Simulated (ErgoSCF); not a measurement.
**One shape, several levels: KNH2 (SMILES [NH2][K])**

We compute a comparison of 6 runs (HF/STO-3G, HF/3-21G, HF/def2-SVP, PBE/def2-SVP, PBE0/def2-SVP, B3LYP/6-31G*) of KNH2. 

The calculation is run with ErgoSCF 3.8.

2 further runs of the same task are left out: 2 set aside as unsound or not needed.

## 1. Starting point

KNH2 has 4 atoms, charge 0, and is taken as a singlet. As SMILES, `[NH2][K]`. The coordinates come from a PBE0-D4/def2-TZVP relaxation.

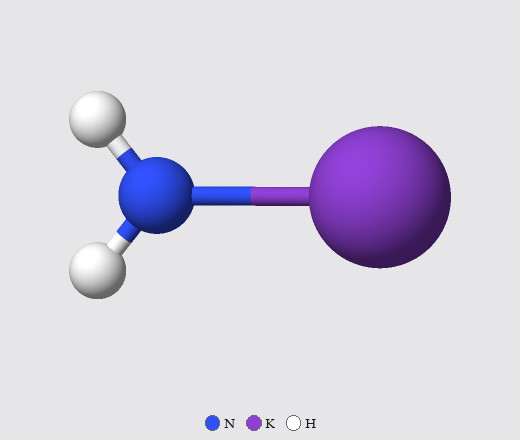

Viewed from a chosen angle; nitrogen blue, potassium purple, hydrogen white.

## 2. A single-point energy at HF/STO-3G (run 1)

Input file geom.xyz:

```xyz
4

N     -0.218900     0.035500    -0.153100
K      1.762300    -0.394400     1.107100
H     -1.148700    -0.357700    -0.023700
H     -0.339300     0.656400    -0.950600
```

Input file input.ego:

```
set_nthreads(1)
molecule "geom.xyz"
scf.output_mulliken_pop = 1
scf.max_number_of_iterations = 120
charge = 0
basis = "STO-3G"
spin_polarization = 0
scf.use_diagonalization = 1
tmpdir = "."
run "HF"
```

The basis set STO-3G is read from a file made from the Basis Set Exchange's data (not shown).

Command:

```console
$ ergo < input.ego
```

What it wrote:

```text
[...]
INSC SCF_general constructor, number of basis functions: 20
[...]
INSC Energy   1 =       -548.09715018455
[...]
INDE E_LUMO =          0.17502917118
[...]
INSC Energy  12 =       -647.89996549116  ( diff     -0.000000000002387 )
[...]
RESC CONVERGED after  12 iterations.
RESC FINAL ENERGY:       -647.89996549116
[...]
INSC SCF: dipole_moment_x [atomic units] =       2.29170619
INSC SCF: dipole_moment_y [atomic units] =      -0.49736909
INSC SCF: dipole_moment_z [atomic units] =       1.45775635
[...]
```

It took 0.97 s on 1 thread of Intel Xeon Platinum 8488C (Sapphire Rapids), shared host; peak memory 0.26 GiB.

## 3. The energy at HF/3-21G (run 2)

Input file job.ego:

```
# H2KN, HF
set_nthreads(1)
molecule_inline
N  -0.41366105 0.06708528 -0.28931707
K  3.33026435 -0.74530798 2.09211579
H  -2.17072840 -0.67595503 -0.04478651
H  -0.64118407 1.24041623 -1.79637365
EOF
scf.output_mulliken_pop = 1
scf.use_diagonalization = 1
tmpdir = "."
basis = "3-21G"
scf.max_number_of_iterations = 120
run "HF"
```

The basis set 3-21G is read from a file made from the Basis Set Exchange's data (not shown).

Command:

```console
$ ergo job.ego
```

What it wrote:

```text
[...]
INSC SCF_general constructor, number of basis functions: 30
[...]
INSC Energy   1 =       -398.15847897377
[...]
INDE E_LUMO =         -0.00253926562
[...]
INSC Energy  17 =       -651.39609413842  ( diff     -0.000000000006025 )
[...]
RESC CONVERGED after  17 iterations.
RESC FINAL ENERGY:       -651.39609413842
[...]
INSC SCF: dipole_moment_x [atomic units] =       2.49246192
INSC SCF: dipole_moment_y [atomic units] =      -0.54097534
INSC SCF: dipole_moment_z [atomic units] =       1.58544824
[...]
```

Run time: 1.4 s. Hardware: 1 thread of Intel Xeon Platinum 8488C (Sapphire Rapids), shared host; peak memory 0.27 GiB.

Runs 3 to 4 aren't shown in full; the table further down has their settings and results.

## 4. The energy at PBE0/def2-SVP (run 5)

Input file input.ego:

```
# PBE0 on H2KN
set_nthreads(1)
molecule_inline Angstrom
N     -0.218900     0.035500    -0.153100
K      1.762300    -0.394400     1.107100
H     -1.148700    -0.357700    -0.023700
H     -0.339300     0.656400    -0.950600
EOF
scf.use_diagonalization = 1
XC.angint = 41
XC.sparse_mode = 0
basis = "def2-SVP"
XC.radint = 1e-11
tmpdir = "."
scf.output_mulliken_pop = 1
scf.max_number_of_iterations = 120
run "PBE0"
```

The basis set def2-SVP is read from a file made from the Basis Set Exchange's data (not shown).

Command:

```console
$ ergo < input.ego
```

What it wrote:

```text
[...]
INDF Weighted mixed functional:
[...]
INSC Energy   1 =       -283.84112296044
[...]
INDE E_LUMO =         -0.03657687504
[...]
INSC Energy  29 =       -655.49266600459  ( diff      0.000000000001023 )
[...]
RESC CONVERGED after  29 iterations.
RESC FINAL ENERGY:       -655.49266600459
[...]
INSC SCF: dipole_moment_x [atomic units] =       2.22724678
INSC SCF: dipole_moment_y [atomic units] =      -0.48334876
INSC SCF: dipole_moment_z [atomic units] =       1.41676659
[...]
```

It took 15 s on 1 thread of Intel Xeon Platinum 8488C (Sapphire Rapids), shared host; peak memory 0.27 GiB.

## 5. The energy at B3LYP/6-31G(d) (spherical functions) (run 6)

Input file job.ego:

```
set_nthreads(1)
molecule_inline
N   -0.41366105   0.06708528  -0.28931707
K    3.33026435  -0.74530798   2.09211579
H   -2.17072840  -0.67595503  -0.04478651
H   -0.64118407   1.24041623  -1.79637365
EOF
tmpdir = "."
XC.angint = 41
XC.sparse_mode = 0
scf.max_number_of_iterations = 120
scf.output_mulliken_pop = 1
scf.use_diagonalization = 1
XC.radint = 1e-11
basis = "6-31G*"
run "B3LYP-G"
```

The basis set 6-31G* is read from a file made from the Basis Set Exchange's data (not shown).

Command:

```console
$ ergo < job.ego
```

What it wrote:

```text
[...]
INDF Weighted mixed functional:
[...]
INSC Energy   1 =       -293.51783242635
[...]
INDE E_LUMO =         -0.04452194141
[...]
INSC Energy  46 =       -655.83525239469  ( diff      0.000000000001023 )
[...]
RESC CONVERGED after  46 iterations.
RESC FINAL ENERGY:       -655.83525239469
[...]
INSC SCF: dipole_moment_x [atomic units] =       2.16583142
INSC SCF: dipole_moment_y [atomic units] =      -0.47006990
INSC SCF: dipole_moment_z [atomic units] =       1.37765296
[...]
```

Wall time 43 s (1 thread of Intel Xeon Platinum 8488C (Sapphire Rapids), shared host); peak memory 0.27 GiB.

## 6. The series

| run | level | integration grid | radint | energy (Eh) | dipole moment (D) | wall time |
| --- | --- | --- | --- | --- | --- | --- |
| 1 | HF/STO-3G | – | – | -647.899965 | 7.02 | 0.97 s |
| 2 | HF/3-21G | – | – | -651.396094 | 7.63 | 1.4 s |
| 3 | HF/def2-SVP | – | – | -654.611559 | 7.57 | 7.2 s |
| 4 | PBE/def2-SVP | Turbo | 1e-11 | -655.441632 | 6.25 | 8.4 s |
| 5 | PBE0/def2-SVP | Turbo | 1e-11 | -655.492666 | 6.82 | 15 s |
| 6 | B3LYP/6-31G* (spherical functions) | Turbo | 1e-11 | -655.835252 | 6.63 | 43 s |

## 7. Results

| quantity | value |
| --- | --- |
| run 6: total energy | -655.83525 Eh |
| run 6: dipole moment | 6.63 D |

In words: The dipole moment (its size) runs from 6.25 D (PBE/def2-SVP) to 7.63 D (HF/3-21G). The two ends differ in method and basis. Totals of different functionals can't be ranked against each other. In run 1 the basis is minimal, so the values are rough. All runs together took 76 s, the longest 43 s.
